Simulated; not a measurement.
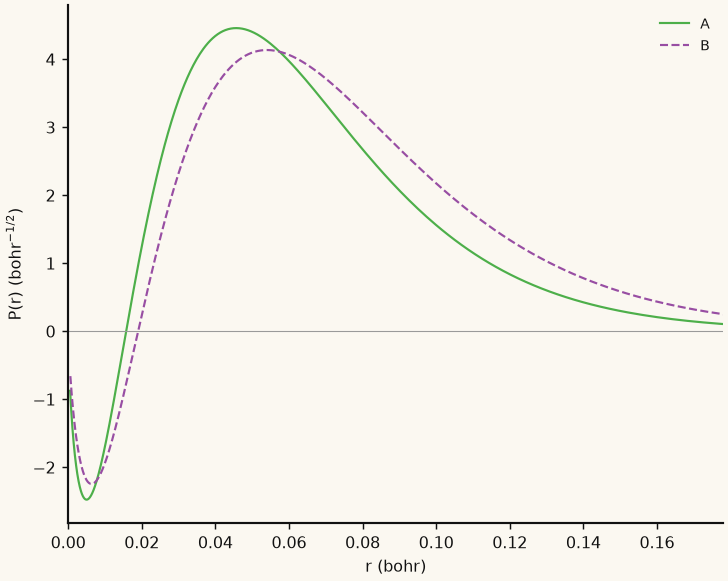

Two nuclei with the same 14 electrons, [Ne] 3s2 3p2 (high spin), were computed: Am⁸¹⁺; At⁷¹⁺. The calculation used the in-house radial solver at this level: scalar-relativistic Kohn-Sham, PBE, spin-polarised, spherical densities, point nucleus.

The plot shows P(r) = r R(r) of the 2s down orbital in both runs (large components where relativistic).

> Which curve belongs to which run?

A is Am⁸¹⁺ (⟨r⟩ = 0.0540 bohr, eigenvalue −31.38 keV); B is At⁷¹⁺ (⟨r⟩ = 0.0636 bohr, eigenvalue −23.52 keV). The larger nuclear charge pulls the orbital in.

Run times: two timed runs behind this took 0.16 s of wall time each, on one thread of Arm Neoverse N1. The hosts were shared, so the times are rough.
